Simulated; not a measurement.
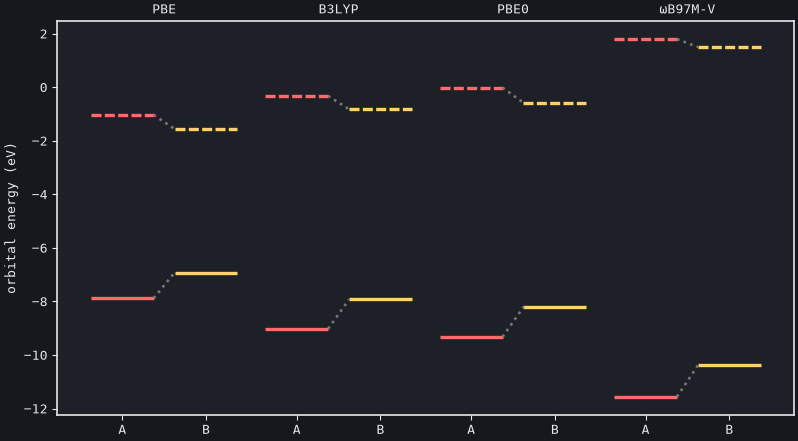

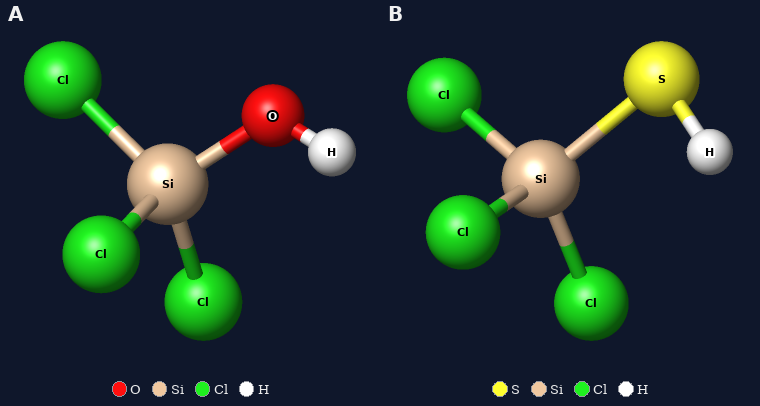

One change: A, SiHOCl₃ (SMILES O[Si](Cl)(Cl)Cl), becomes B, SiHSCl₃ (SMILES S[Si](Cl)(Cl)Cl). OH on Si is replaced by SH. HOMO (solid) and LUMO (dashed) computed in def2-TZVPP at PBE0-D4/def2-TZVP geometries, both minima by their frequencies, gas phase. Empty levels above zero depend strongly on the basis.

What does the change do to HOMO and LUMO?

Answer. PBE: the HOMO rises by 0.96 eV, the LUMO falls by 0.52 eV, and the separation goes from 6.84 to 5.36 eV. B3LYP: the HOMO rises by 1.09 eV, the LUMO falls by 0.50 eV, and the separation goes from 8.70 to 7.10 eV. PBE0: the HOMO rises by 1.12 eV, the LUMO falls by 0.56 eV, and the separation goes from 9.30 to 7.62 eV. ωB97M-V: the HOMO rises by 1.17 eV, the LUMO falls by 0.30 eV, and the separation goes from 13.35 to 11.89 eV.

Do the functionals agree on the effect?

Answer. They agree on the direction for both levels; the HOMO shift lies between 0.96 and 1.17 eV and the LUMO shift between −0.56 and −0.30 eV, while the separations themselves differ by up to 6.5 eV between functionals.
